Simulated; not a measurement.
# Bands of 1T-SrCl₂ bilayer along high-symmetry lines

1T-SrCl₂ bilayer; a = 4.600 Å in the plane. The bands below were taken from a PBE calculation by the program (a plane-wave cutoff of 420 eV and 12 × 12 × 1 k-points). Zero is the top of the valence band.

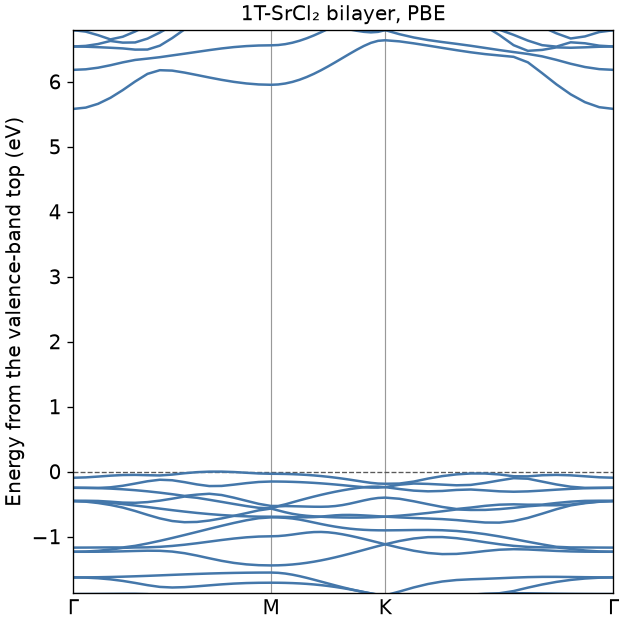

On the lines shown, the highest filled state is between M and Γ (about 25 % of the way from M), the lowest empty one at Γ. The gap between them is 5.58 eV and indirect; the smallest vertical gap is 5.68 eV, at Γ. PBE as a rule gives too small a gap, so the measured one is probably larger.

Cost of the run (SCF, bands and DOS, PBE-D3(BJ), SrCl2, 6 atoms, k-mesh 12×12×1, cutoff 420 eV): 22 s of wall time on 4 threads of Intel Xeon Platinum 8488C (Sapphire Rapids), shared host.
